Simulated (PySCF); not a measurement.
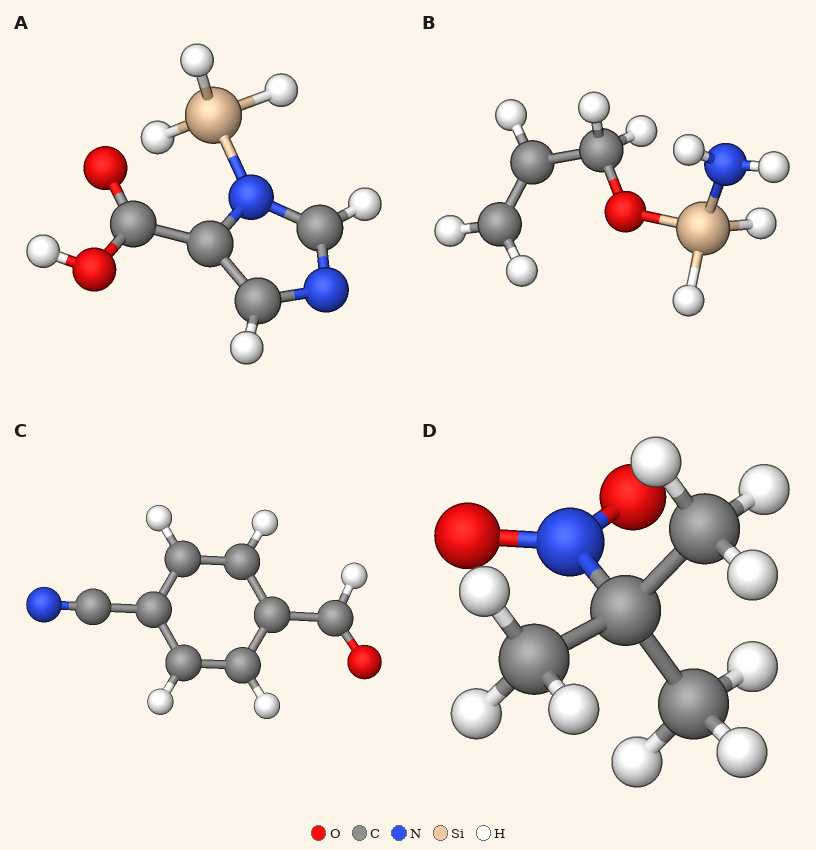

(Drawn from a calculation with PySCF.)

```xyz
15
charge 0, multiplicity 1
C     2.6382   -0.1961   -0.8781
C     2.0434    0.6170   -0.0272
C     0.5777    0.5916    0.2870
O    -0.1016   -0.3589   -0.4723
Si   -1.5936   -0.9499   -0.2682
N    -2.7487    0.3350   -0.2484
H     3.6953   -0.1450   -1.0742
H     2.0736   -0.9445   -1.4070
H     2.5944    1.3741    0.5151
H     0.1510    1.5882    0.0991
H     0.4463    0.3868    1.3594
H    -1.7882   -1.5930    1.0327
H    -1.5973   -1.8664   -1.4038
H    -2.6771    1.0552   -0.9509
H    -3.7180    0.1139   -0.0908
```

Which picture belongs to the input above?

B. The file holds C3H9NOSi, `C=CCO[SiH2]N`.

Cost: 4 timed runs behind this (inputs of 15 to 16 atoms) took 22 to 81 s of wall time each, on one thread (processor not recorded).
